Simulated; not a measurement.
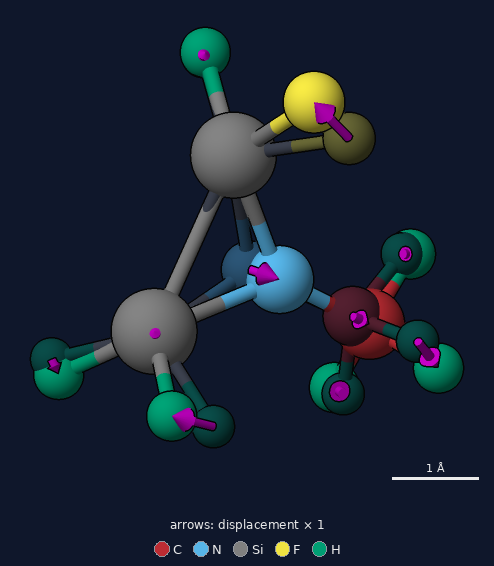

This is a relaxation of CH6FNSi2 (coarse preliminary run). The starting structure is drawn faded, the final one solid; purple arrows show the displacements, at their true length. The two geometries are superimposed by the best rigid fit.

The picture is a ball-and-stick view, seen at a tilt.

The start comes from a force field.

Method: RKS PBE-D4/def2-SVP. Set-up: force threshold 0.03 eV/Å; at most 200 steps.

What did the optimiser do to the structure, and how much energy did it gain?

Answer. The energy falls by 125.0 kJ/mol in 7 accepted moves (8 points after the start). The largest force component goes from 3 to 0.018 eV/Å. The line search rejected the trial step at point 5 of the run, counted from 0. The F atom moves most after the best rigid fit: 0.71 Å. By element the largest moves are F 0.71 Å, H 0.68 Å, N 0.41 Å, C 0.31 Å, Si 0.08 Å. Among the contacts that change: N–Si 1.639 → 1.787 Å, F–Si 1.572 → 1.646 Å, C–N 1.385 → 1.450 Å, H–Si 1.556 → 1.501 Å. Among the angles between lasting bonds that change: N–Si–H 102.4° → 118.3°, C–N–Si 127.9° → 142.4°, C–N–Si 126.1° → 138.2°. The run took about 50 core-seconds on a shared host.

Hardware: 4 threads of Arm Neoverse V1. The machine was shared, and the program was a development build.
